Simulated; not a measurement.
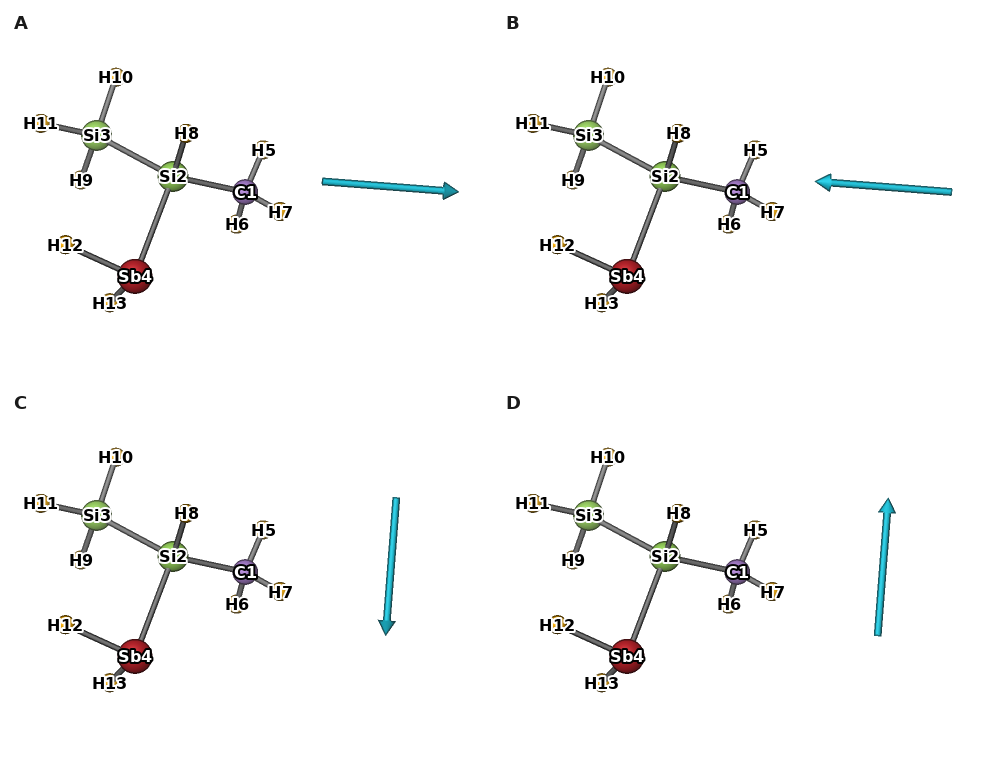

The same molecule four times, each with an arrow. The geometry was computed by an optimisation with PBE0-D4/def2-TZVP. No frequency run is at hand to confirm it as a minimum. Level of theory: RKS PBE-D4/def2-TZVPP, core potentials on Sb.

**Which arrow points along the dipole moment, from the negative to the positive end?**

A. The dipole moment is 1.15 D; it points from the side of H11 to the side of H7 (the outermost atoms at the two ends).

A run of the PBE-D4/def2-TZVPP single point behind this (13 atoms in its input) took 6 s on 4 threads of Arm Neoverse N1. The host was shared, so the time is rough. The program was a development build.
